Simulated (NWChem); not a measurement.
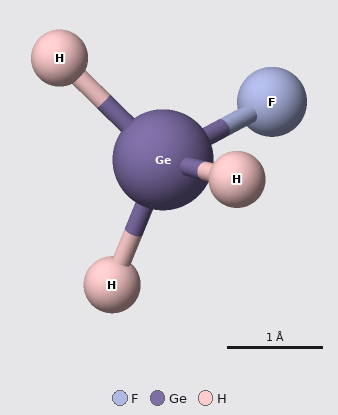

Fig. 1: The input geometry (ball-and-stick view, seen at a tilt). Sticks mark near contacts.

## Run report: GeH$_{3}$F, single-point calculation (part 1 of 2)

The run: single-point calculation of GeH$_{3}$F, SMILES [F][GeH3]. Method and program: CCSD(T)/3-21G, RHF (NWChem 7.3.0).

The geometry comes from this level: PBE0-D4/def2-TZVP.

**Input**
```
start mymol
memory stack 880 mb heap 220 mb global 1100 mb
geometry noautosym nocenter noautoz
F     -1.046500     0.474300     1.162200
Ge     0.068200    -0.041600    -0.072800
H      1.331000    -0.512000     0.658600
H     -0.627800    -1.178000    -0.831200
H      0.325100     1.183600    -0.958100
end
basis spherical bse
F library 3-21G
Ge library 3-21G
H library 3-21G
end
scf
thresh 1e-08
maxiter 80
print medium
end
ccsd
freeze core 10
maxiter 60
end
task ccsd(t) energy
```

Hardware: 1 thread of AMD EPYC (Zen 5), 16 GiB of memory available, shared host.

Command:
```bash
nwchem mymol.nw > mymol.out
```

**Log**
```
Northwest Computational Chemistry Package (NWChem) 7.3.0
             --------------------------------------------------------

           Job information
           ---------------

    nwchem branch   = 7.3.0
    use scalapack   = T
    input           = mymol.nw
    prefix          = mymol.
    data base       = ./mymol.db
    status          = startup
    nproc           =        1

           Memory information
           ------------------

    heap     =     28835840 doubles =      220.0 Mbytes
    stack    =    115343357 doubles =      880.0 Mbytes
    global   =    144179200 doubles =     1100.0 Mbytes (distinct from heap & stack)
    total    =    288358397 doubles =     2200.0 Mbytes
    verify   = yes
    hardfail = no

           Directory information
           ---------------------

  0 permanent = .
  0 scratch   = .

                                NWChem Input Module
                                -------------------

 Scaling coordinates for geometry "geometry" by  1.889725989
 (inverse scale =  0.529177249)

                             Geometry "geometry" -> ""
                             -------------------------

 Output coordinates in angstroms (scale by  1.889725989 to convert to a.u.)

  No.       Tag          Charge          X              Y              Z
 ---- ---------------- ---------- -------------- -------------- --------------
    1 F                    9.0000    -1.04650000     0.47430000     1.16220000
    2 Ge                  32.0000     0.06820000    -0.04160000    -0.07280000
    3 H                    1.0000     1.33100000    -0.51200000     0.65860000
    4 H                    1.0000    -0.62780000    -1.17800000    -0.83120000
    5 H                    1.0000     0.32510000     1.18360000    -0.95810000

      Atomic Mass
      -----------

      F                 18.998400
      Ge                73.921900
      H                  1.007825

 Effective nuclear repulsion energy (a.u.)     126.6990391133

            Nuclear Dipole moment (a.u.)
            ----------------------------
        X                 Y               Z
 ---------------- ---------------- ----------------
   -11.7310409919     4.5941128508    13.2271370571

            XYZ format geometry
            -------------------
     5
 geometry
 F                    -1.04650000     0.47430000     1.16220000
 Ge                    0.06820000    -0.04160000    -0.07280000
 H                     1.33100000    -0.51200000     0.65860000
 H                    -0.62780000    -1.17800000    -0.83120000
 H                     0.32510000     1.18360000    -0.95810000

 ==============================================================================
                                internuclear distances
 ------------------------------------------------------------------------------
       center one      |      center two      | atomic units |  angstroms
 ------------------------------------------------------------------------------
    2 Ge               |   1 F                |     3.29156  |     1.74182
    3 H                |   2 Ge               |     2.89744  |     1.53326
    4 H                |   2 Ge               |     2.89751  |     1.53329
    5 H                |   2 Ge               |     2.89743  |     1.53325
 ------------------------------------------------------------------------------
                         number of included internuclear distances:          4
 ==============================================================================

 ==============================================================================
                                 internuclear angles
 ------------------------------------------------------------------------------
        center 1       |       center 2       |       center 3       |  degrees
 ------------------------------------------------------------------------------
    1 F                |   2 Ge               |   3 H                |   106.24
    1 F                |   2 Ge               |   4 H                |   106.24
    1 F                |   2 Ge               |   5 H                |   106.26
    3 H                |   2 Ge               |   4 H                |   112.48
    3 H                |   2 Ge               |   5 H                |   112.49
    4 H                |   2 Ge               |   5 H                |   112.50
 ------------------------------------------------------------------------------
                            number of included internuclear angles:          6
 ==============================================================================

                      Basis "ao basis" -> "" (spherical)
                      -----
  [basis functions not shown]

 Summary of "ao basis" -> "" (spherical)
 ------------------------------------------------------------------------------
       Tag                 Description            Shells   Functions and Types
 ---------------- ------------------------------  ------  ---------------------
 F                           3-21G                   5        9   3s2p
 Ge                          3-21G                  10       22   5s4p1d
 H                           3-21G                   2        2   2s

                                 NWChem SCF Module
                                 -----------------

  ao basis        = "ao basis"
  functions       =    37
  atoms           =     5
  closed shells   =    22
  open shells     =     0
  charge          =   0.00
  wavefunction    = RHF
  input vectors   = atomic
  output vectors  = ./mymol.movecs
  use symmetry    = F
  symmetry adapt  = F

 Summary of "ao basis" -> "ao basis" (spherical)
 ------------------------------------------------------------------------------
       Tag                 Description            Shells   Functions and Types
 ---------------- ------------------------------  ------  ---------------------
 F                           3-21G                   5        9   3s2p
 Ge                          3-21G                  10       22   5s4p1d
 H                           3-21G                   2        2   2s

 Forming initial guess at       0.0s

      Superposition of Atomic Density Guess
      -------------------------------------

 Sum of atomic energies:       -2165.62659559

      Non-variational initial energy
      ------------------------------

 Total energy =   -2165.796927
 1-e energy   =   -3277.539102
 2-e energy   =     985.043135
 HOMO         =      -0.399775
 LUMO         =       0.056327

 Starting SCF solution at       0.1s

 ----------------------------------------------
         Quadratically convergent ROHF

 Convergence threshold     :          1.000E-08
 Maximum no. of iterations :           80
 Final Fock-matrix accuracy:          1.000E-10
 ----------------------------------------------

              iter       energy          gnorm     gmax       time
             ----- ------------------- --------- --------- --------
                 1    -2165.9581700151  8.46D-01  3.05D-01      0.1
                 2    -2165.9975045237  2.21D-01  8.14D-02      0.2
                 3    -2166.0011446717  1.26D-02  4.23D-03      0.3
                 4    -2166.0011670201  4.57D-05  1.78D-05      0.5
                 5    -2166.0011670203  2.51D-09  1.38D-09      0.7

       Final RHF  results
       ------------------

         Total SCF energy =  -2166.001167020269
      One-electron energy =  -3276.903825590206
      Two-electron energy =    984.203619456655
 Nuclear repulsion energy =    126.699039113282

        Time for solution =      0.7s

             Final eigenvalues
             -----------------

              1
    1 -402.7387
    2  -51.9639
    3  -45.9756
    4  -45.9755
    5  -45.9755
    6  -26.0906
    7   -7.1876
    8   -5.1418
    9   -5.1412
   10   -5.1412
   11   -1.6091
   12   -1.5901
   13   -1.5901
   14   -1.5876
   15   -1.5876
   16   -1.4839
   17   -0.7506
   18   -0.5941
   19   -0.5941
   20   -0.5710
   21   -0.4792
   22   -0.4792
   23    0.1346
   24    0.2111
   25    0.2112
   26    0.2455
   27    0.3716
   28    0.4113
   29    0.4113
   30    0.5411
   31    1.3051
   32    1.3327

                       ROHF Final Molecular Orbital Analysis
                       -------------------------------------

 Vector   13  Occ=2.000000D+00  E=-1.590073D+00
              MO Center=  6.7D-02, -4.1D-02, -7.4D-02, r^2= 1.8D-01
   Bfn.  Coefficient  Atom+Function         Bfn.  Coefficient  Atom+Function
  ----- ------------  ---------------      ----- ------------  ---------------
    28      0.854899  2 Ge d -1              30     -0.396817  2 Ge d  1
    27     -0.243992  2 Ge d -2              29     -0.163573  2 Ge d  0

 Vector   14  Occ=2.000000D+00  E=-1.587619D+00
              MO Center=  6.9D-02, -4.2D-02, -7.3D-02, r^2= 1.7D-01
   Bfn.  Coefficient  Atom+Function         Bfn.  Coefficient  Atom+Function
  ----- ------------  ---------------      ----- ------------  ---------------
    29      0.757156  2 Ge d  0              31      0.472501  2 Ge d  2
    30     -0.440840  2 Ge d  1

 Vector   15  Occ=2.000000D+00  E=-1.587618D+00
              MO Center=  6.8D-02, -4.2D-02, -7.3D-02, r^2= 1.7D-01
   Bfn.  Coefficient  Atom+Function         Bfn.  Coefficient  Atom+Function
  ----- ------------  ---------------      ----- ------------  ---------------
    27      0.746612  2 Ge d -2              31      0.552236  2 Ge d  2
    28      0.280593  2 Ge d -1              29     -0.228845  2 Ge d  0

 Vector   16  Occ=2.000000D+00  E=-1.483880D+00
              MO Center= -8.5D-01,  3.8D-01,  9.4D-01, r^2= 7.1D-01
   Bfn.  Coefficient  Atom+Function         Bfn.  Coefficient  Atom+Function
  ----- ------------  ---------------      ----- ------------  ---------------
     6      0.726094  1 F  s                 30     -0.298696  2 Ge d  1
     1     -0.232070  1 F  s                  2      0.226824  1 F  s

 Vector   17  Occ=2.000000D+00  E=-7.506258D-01
              MO Center= -5.2D-02,  1.4D-02,  6.1D-02, r^2= 2.2D+00
   Bfn.  Coefficient  Atom+Function         Bfn.  Coefficient  Atom+Function
  ----- ------------  ---------------      ----- ------------  ---------------
    19      0.452329  2 Ge s                 15     -0.259082  2 Ge s
     6     -0.181634  1 F  s                 23      0.173605  2 Ge s
     9     -0.156922  1 F  pz

 Vector   18  Occ=2.000000D+00  E=-5.941080D-01
              MO Center= -8.6D-01,  4.1D-01,  9.2D-01, r^2= 1.2D+00
   Bfn.  Coefficient  Atom+Function         Bfn.  Coefficient  Atom+Function
  ----- ------------  ---------------      ----- ------------  ---------------
     8      0.520201  1 F  py                 4      0.456706  1 F  py
    21      0.165296  2 Ge py

 Vector   19  Occ=2.000000D+00  E=-5.941061D-01
              MO Center= -8.4D-01,  3.6D-01,  9.7D-01, r^2= 1.2D+00
   Bfn.  Coefficient  Atom+Function         Bfn.  Coefficient  Atom+Function
  ----- ------------  ---------------      ----- ------------  ---------------
     7      0.412169  1 F  px                 3      0.361858  1 F  px
     9      0.356215  1 F  pz                 5      0.312733  1 F  pz

 Vector   20  Occ=2.000000D+00  E=-5.710350D-01
              MO Center= -6.1D-01,  2.7D-01,  6.8D-01, r^2= 2.1D+00
   Bfn.  Coefficient  Atom+Function         Bfn.  Coefficient  Atom+Function
  ----- ------------  ---------------      ----- ------------  ---------------
     9      0.346156  1 F  pz                 7     -0.312428  1 F  px
     5      0.299660  1 F  pz                 3     -0.270463  1 F  px
    22     -0.203412  2 Ge pz                20      0.183609  2 Ge px
```

Time and hardware: the NWChem run behind this (5 atoms in its input) took 3.9 s of wall time on one thread of AMD EPYC 9R45 (Zen 5). The machine was shared, so the time is rough.
